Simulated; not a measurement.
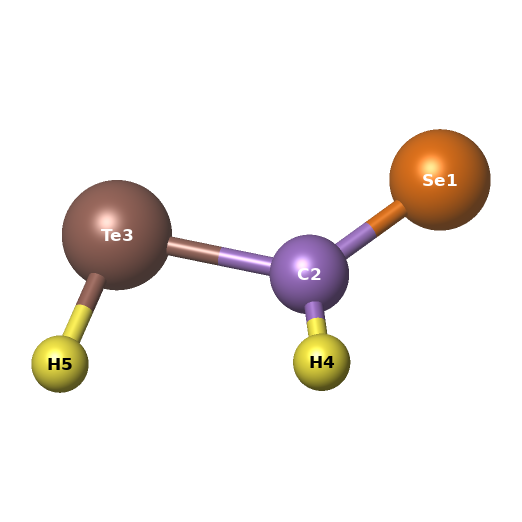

The geometry was computed by an optimisation with PBE-D4/def2-SVP. No frequency run is at hand to confirm it as a minimum.

Give these bond angles: Se1–C2–Te3, Se1–C2–H4, Te3–C2–H4, C2–Te3–H5.

| angle | degrees |
| --- | --- |
| Se1–C2–Te3 | 125.0 |
| Se1–C2–H4 | 122.4 |
| Te3–C2–H4 | 112.6 |
| C2–Te3–H5 | 94.9 |

Cost: the run behind this (5 atoms in its input) took 12 s (wall time) on 2 threads of Arm Neoverse V2. The host was shared, and the program was a development build.
